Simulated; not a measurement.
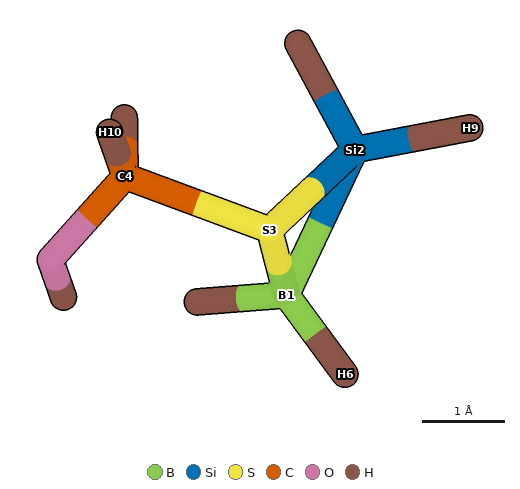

The structure as given in the input (stick view, seen at a tilt; atoms are numbered from 1 in the order of the input).

# Run report: CH₇BOSSi, nudged elastic band (part 1 of 2)

The run: nudged elastic band of CH₇BOSSi. Method and program: RKS B3LYP/def2-SVP.

The run did not end well. It belongs to a series of runs on one base structure; here: band between the two ends.

The program's output:
```
Engine: dft, x86_64-unknown-linux-gnu
Functional definition: B3LYP
  parameter a0 = 0.2
  parameter ax = 0.72
  parameter ac = 0.81
  exchange = (1 - a0 - ax)*slater_x + ax*b88_x + a0*exact_x
  correlation = (1 - ac)*vwn_rpa_c + ac*lyp_c
1201 factors; integrals over basis functions are off by at most 3.7e-4 eV
mean field evaluation 1: about -22573.2073 eV, gradient 5.0e1 eV
mean field evaluation 2: about -22567.2513 eV, gradient 7.2e1 eV
mean field evaluation 4: about -22579.1696 eV, gradient 3.8e0 eV
mean field evaluation 8: about -22579.2316 eV, gradient 6.3e-2 eV
mean field evaluation 16: about -22579.2316 eV, gradient 2.5e-5 eV
mean field -22579.23158184 eV, -829.7714558797 hartree, gradient 2.5e-5 eV, S^2 0.000000; 0 other end points of the search recorded, 0 dependent functions left out
the calculation of the forces begins
reference -22579.23184161 eV, -829.7714654263 hartree; 28, 28 occupied and 85, 85 virtual orbitals, 1201 factors
1194 factors; integrals over basis functions are off by at most 1.5e-3 eV
mean field evaluation 32: about -22576.3557 eV, gradient 3.4e-5 eV
mean field -22576.35569764 eV, -829.6657690849 hartree, gradient 3.4e-5 eV, S^2 0.000000; 0 other end points of the search recorded, 0 dependent functions left out
[... from here on the field's lines of each further geometry are left out, up to the last ...]
NEB iter   1: max|band force component| = 2.874e1 eV/Å  barrier→ = 11.6366 eV  barrier← = 8.7607 eV  Δτ_max = 0.2000 Å  (217 SCF iters)
NEB iter   2: max|band force component| = 6.137e0 eV/Å  barrier→ = 5.9890 eV  barrier← = 3.1131 eV  Δτ_max = 0.0547 Å  (166 SCF iters)
NEB iter   3: max|band force component| = 4.269e0 eV/Å  barrier→ = 5.7747 eV  barrier← = 2.8988 eV  Δτ_max = 0.0849 Å  (154 SCF iters)
NEB iter   4: max|band force component| = 3.511e0 eV/Å  barrier→ = 5.3963 eV  barrier← = 2.5204 eV  Δτ_max = 0.1615 Å  (160 SCF iters)
NEB iter   5: max|band force component| = 2.999e0 eV/Å  barrier→ = 4.7052 eV  barrier← = 1.8293 eV  Δτ_max = 0.2000 Å  (157 SCF iters)
NEB iter   6: max|band force component| = 3.069e0 eV/Å  barrier→ = 4.1347 eV  barrier← = 1.2588 eV  Δτ_max = 0.0707 Å  (153 SCF iters)
NEB iter   7: max|band force component| = 1.679e0 eV/Å  barrier→ = 3.9899 eV  barrier← = 1.1140 eV  Δτ_max = 0.0342 Å  (151 SCF iters)
NEB iter   8: max|band force component| = 1.225e0 eV/Å  barrier→ = 3.8920 eV  barrier← = 1.0162 eV  Δτ_max = 0.1026 Å  (150 SCF iters)
NEB iter   9: max|band force component| = 2.819e0 eV/Å  barrier→ = 3.6780 eV  barrier← = 0.8021 eV  Δτ_max = 0.0417 Å  (151 SCF iters)
NEB iter  10: max|band force component| = 6.910e-1 eV/Å  barrier→ = 3.6407 eV  barrier← = 0.7648 eV  Δτ_max = 0.0166 Å  (148 SCF iters)
NEB iter  11: max|band force component| = 6.514e-1 eV/Å  barrier→ = 3.6100 eV  barrier← = 0.7341 eV  Δτ_max = 0.0422 Å  (149 SCF iters)
NEB iter  12: max|band force component| = 1.077e0 eV/Å  barrier→ = 3.5434 eV  barrier← = 0.6675 eV  Δτ_max = 0.0165 Å  (152 SCF iters)
NEB iter  13: max|band force component| = 6.286e-1 eV/Å  barrier→ = 3.5318 eV  barrier← = 0.6559 eV  Δτ_max = 0.0490 Å  (135 SCF iters)
NEB iter  14: max|band force component| = 1.044e0 eV/Å  barrier→ = 3.4866 eV  barrier← = 0.6107 eV  Δτ_max = 0.0152 Å  (152 SCF iters)
NEB iter  15: max|band force component| = 3.516e-1 eV/Å  barrier→ = 3.4773 eV  barrier← = 0.6015 eV  CI = image 3  Δτ_max = 0.0056 Å  (143 SCF iters)
NEB iter  16: max|band force component| = 3.090e-1 eV/Å  barrier→ = 3.4716 eV  barrier← = 0.5957 eV  CI = image 3  Δτ_max = 0.0263 Å  (125 SCF iters)
NEB iter  17: max|band force component| = 6.593e-1 eV/Å  barrier→ = 3.4493 eV  barrier← = 0.5734 eV  CI = image 3  Δτ_max = 0.0096 Å  (150 SCF iters)
NEB iter  18: max|band force component| = 3.868e-1 eV/Å  barrier→ = 3.4431 eV  barrier← = 0.5672 eV  CI = image 3  Δτ_max = 0.0148 Å  (143 SCF iters)
NEB iter  19: max|band force component| = 2.646e-1 eV/Å  barrier→ = 3.4363 eV  barrier← = 0.5604 eV  CI = image 3  Δτ_max = 0.0231 Å  (137 SCF iters)
NEB iter  20: max|band force component| = 4.522e-1 eV/Å  barrier→ = 3.4213 eV  barrier← = 0.5454 eV  CI = image 3  Δτ_max = 0.0069 Å  (152 SCF iters)
NEB iter  21: max|band force component| = 2.468e-1 eV/Å  barrier→ = 3.4172 eV  barrier← = 0.5414 eV  CI = image 3  Δτ_max = 0.0090 Å  (142 SCF iters)
NEB iter  22: max|band force component| = 2.441e-1 eV/Å  barrier→ = 3.4129 eV  barrier← = 0.5370 eV  CI = image 3  Δτ_max = 0.0217 Å  (136 SCF iters)
NEB iter  23: max|band force component| = 4.811e-1 eV/Å  barrier→ = 3.4012 eV  barrier← = 0.5253 eV  CI = image 3  Δτ_max = 0.0076 Å  (153 SCF iters)
NEB iter  24: max|band force component| = 2.915e-1 eV/Å  barrier→ = 3.3986 eV  barrier← = 0.5227 eV  CI = image 3  Δτ_max = 0.0124 Å  (124 SCF iters)
NEB iter  25: max|band force component| = 1.884e-1 eV/Å  barrier→ = 3.3949 eV  barrier← = 0.5190 eV  CI = image 3  Δτ_max = 0.0158 Å  (135 SCF iters)
NEB iter  26: max|band force component| = 3.238e-1 eV/Å  barrier→ = 3.3874 eV  barrier← = 0.5115 eV  CI = image 3  Δτ_max = 0.0049 Å  (130 SCF iters)
NEB iter  27: max|band force component| = 1.639e-1 eV/Å  barrier→ = 3.3857 eV  barrier← = 0.5098 eV  CI = image 3  Δτ_max = 0.0081 Å  (123 SCF iters)
NEB iter  28: max|band force component| = 1.960e-1 eV/Å  barrier→ = 3.3825 eV  barrier← = 0.5066 eV  CI = image 3  Δτ_max = 0.0030 Å  (129 SCF iters)
NEB iter  29: max|band force component| = 1.523e-1 eV/Å  barrier→ = 3.3811 eV  barrier← = 0.5052 eV  CI = image 3  Δτ_max = 0.0149 Å  (121 SCF iters)
NEB iter  30: max|band force component| = 2.885e-1 eV/Å  barrier→ = 3.3754 eV  barrier← = 0.4995 eV  CI = image 3  Δτ_max = 0.0045 Å  (137 SCF iters)
NEB iter  31: max|band force component| = 1.490e-1 eV/Å  barrier→ = 3.3738 eV  barrier← = 0.4979 eV  CI = image 3  Δτ_max = 0.0044 Å  (122 SCF iters)
NEB iter  32: max|band force component| = 1.666e-1 eV/Å  barrier→ = 3.3721 eV  barrier← = 0.4962 eV  CI = image 3  Δτ_max = 0.0031 Å  (121 SCF iters)
NEB iter  33: max|band force component| = 1.397e-1 eV/Å  barrier→ = 3.3709 eV  barrier← = 0.4950 eV  CI = image 3  Δτ_max = 0.0068 Å  (118 SCF iters)
NEB iter  34: max|band force component| = 2.638e-1 eV/Å  barrier→ = 3.3686 eV  barrier← = 0.4927 eV  CI = image 3  Δτ_max = 0.0047 Å  (124 SCF iters)
NEB iter  35: max|band force component| = 1.604e-1 eV/Å  barrier→ = 3.3671 eV  barrier← = 0.4912 eV  CI = image 3  Δτ_max = 0.0022 Å  (122 SCF iters)
NEB iter  36: max|band force component| = 1.645e-1 eV/Å  barrier→ = 3.3662 eV  barrier← = 0.4903 eV  CI = image 3  Δτ_max = 0.0031 Å  (107 SCF iters)
NEB iter  37: max|band force component| = 1.399e-1 eV/Å  barrier→ = 3.3651 eV  barrier← = 0.4892 eV  CI = image 3  Δτ_max = 0.0054 Å  (118 SCF iters)
NEB iter  38: max|band force component| = 2.661e-1 eV/Å  barrier→ = 3.3633 eV  barrier← = 0.4874 eV  CI = image 3  Δτ_max = 0.0045 Å  (122 SCF iters)
NEB iter  39: max|band force component| = 1.519e-1 eV/Å  barrier→ = 3.3619 eV  barrier← = 0.4861 eV  CI = image 3  Δτ_max = 0.0021 Å  (117 SCF iters)
NEB iter  40: max|band force component| = 1.566e-1 eV/Å  barrier→ = 3.3611 eV  barrier← = 0.4852 eV  CI = image 3  Δτ_max = 0.0030 Å  (108 SCF iters)
NEB iter  41: max|band force component| = 1.384e-1 eV/Å  barrier→ = 3.3601 eV  barrier← = 0.4842 eV  CI = image 3  Δτ_max = 0.0052 Å  (117 SCF iters)
NEB iter  42: max|band force component| = 2.562e-1 eV/Å  barrier→ = 3.3585 eV  barrier← = 0.4826 eV  CI = image 3  Δτ_max = 0.0043 Å  (121 SCF iters)
NEB iter  43: max|band force component| = 1.445e-1 eV/Å  barrier→ = 3.3572 eV  barrier← = 0.4814 eV  CI = image 3  Δτ_max = 0.0020 Å  (117 SCF iters)
NEB iter  44: max|band force component| = 1.496e-1 eV/Å  barrier→ = 3.3564 eV  barrier← = 0.4806 eV  CI = image 3  Δτ_max = 0.0029 Å  (107 SCF iters)
NEB iter  45: max|band force component| = 1.366e-1 eV/Å  barrier→ = 3.3555 eV  barrier← = 0.4796 eV  CI = image 3  Δτ_max = 0.0051 Å  (117 SCF iters)
NEB iter  46: max|band force component| = 2.476e-1 eV/Å  barrier→ = 3.3540 eV  barrier← = 0.4781 eV  CI = image 3  Δτ_max = 0.0042 Å  (121 SCF iters)
NEB iter  47: max|band force component| = 1.381e-1 eV/Å  barrier→ = 3.3529 eV  barrier← = 0.4770 eV  CI = image 3  Δτ_max = 0.0020 Å  (118 SCF iters)
NEB iter  48: max|band force component| = 1.434e-1 eV/Å  barrier→ = 3.3521 eV  barrier← = 0.4763 eV  CI = image 3  Δτ_max = 0.0028 Å  (107 SCF iters)
NEB iter  49: max|band force component| = 1.348e-1 eV/Å  barrier→ = 3.3513 eV  barrier← = 0.4754 eV  CI = image 3  Δτ_max = 0.0049 Å  (118 SCF iters)
NEB iter  50: max|band force component| = 2.398e-1 eV/Å  barrier→ = 3.3499 eV  barrier← = 0.4740 eV  CI = image 3  Δτ_max = 0.0041 Å  (121 SCF iters)
NEB iter  51: max|band force component| = 1.325e-1 eV/Å  barrier→ = 3.3488 eV  barrier← = 0.4729 eV  CI = image 3  Δτ_max = 0.0019 Å  (118 SCF iters)
NEB iter  52: max|band force component| = 1.378e-1 eV/Å  barrier→ = 3.3481 eV  barrier← = 0.4722 eV  CI = image 3  Δτ_max = 0.0027 Å  (107 SCF iters)
NEB iter  53: max|band force component| = 1.329e-1 eV/Å  barrier→ = 3.3473 eV  barrier← = 0.4714 eV  CI = image 3  Δτ_max = 0.0047 Å  (118 SCF iters)
NEB iter  54: max|band force component| = 2.328e-1 eV/Å  barrier→ = 3.3460 eV  barrier← = 0.4701 eV  CI = image 3  Δτ_max = 0.0039 Å  (120 SCF iters)
NEB iter  55: max|band force component| = 1.274e-1 eV/Å  barrier→ = 3.3450 eV  barrier← = 0.4691 eV  CI = image 3  Δτ_max = 0.0019 Å  (117 SCF iters)
NEB iter  56: max|band force component| = 1.326e-1 eV/Å  barrier→ = 3.3443 eV  barrier← = 0.4684 eV  CI = image 3  Δτ_max = 0.0026 Å  (107 SCF iters)
NEB iter  57: max|band force component| = 1.309e-1 eV/Å  barrier→ = 3.3436 eV  barrier← = 0.4677 eV  CI = image 3  Δτ_max = 0.0045 Å  (117 SCF iters)
NEB iter  58: max|band force component| = 2.261e-1 eV/Å  barrier→ = 3.3423 eV  barrier← = 0.4664 eV  CI = image 3  Δτ_max = 0.0038 Å  (120 SCF iters)
NEB iter  59: max|band force component| = 1.228e-1 eV/Å  barrier→ = 3.3414 eV  barrier← = 0.4655 eV  CI = image 3  Δτ_max = 0.0018 Å  (118 SCF iters)
the calculation of the forces begins
reference -22576.01581109 eV, -829.6532784843 hartree; 28, 28 occupied and 85, 85 virtual orbitals, 1203 factors
these checks for a lower state are left out or cut short: starts, cluster_reference, orbital_swaps, neighbouring_geometries, increment
1199 factors; integrals over basis functions are off by at most 9.6e-4 eV
mean field -22576.25613089 eV, -829.6621100741 hartree, gradient 2.8e-5 eV, S^2 0.000000; 0 other end points of the search recorded, 0 dependent functions left out
the calculation of the forces begins
reference -22576.25640560 eV, -829.6621201697 hartree; 28, 28 occupied and 85, 85 virtual orbitals, 1199 factors
NEB iter  60: max|band force component| = 1.279e-1 eV/Å  barrier→ = 3.3407 eV  barrier← = 0.4649 eV  CI = image 3  Δτ_max = 0.0025 Å  (102 SCF iters)
```

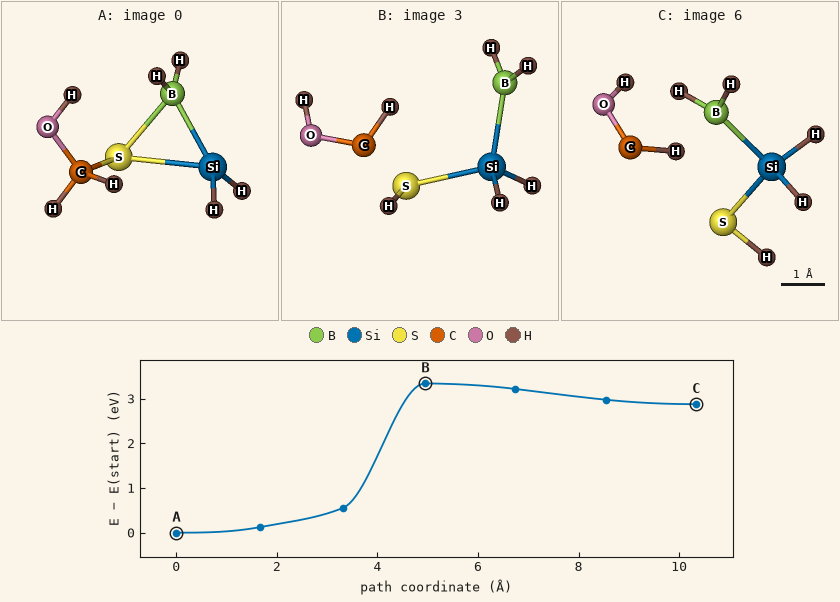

Images of the last band (counted from 0; ball-and-stick, seen at a tilt) above the energy along the path; the line is a cubic interpolation that uses the forces. The highest image is number 3, 3.341 eV above the start and 0.465 eV above the end (the climbing image); the end lies 2.876 eV above the start. The path is 10.34 Å long. The band had not converged after 60 iterations.

Cost: the B3LYP/def2-SVP path search behind this (12 atoms in its input) lasted 5.3 min of wall time on 2 threads of AMD EPYC 9R45 (Zen 5), with a peak memory of 0.29 GiB. The command was `dft run input.yaml --threads 2 --pin off --max-ram 3072MiB --backend cpu --events-out ev --progress --plain --runs-dir out`. The host was shared, and the program was a development build.
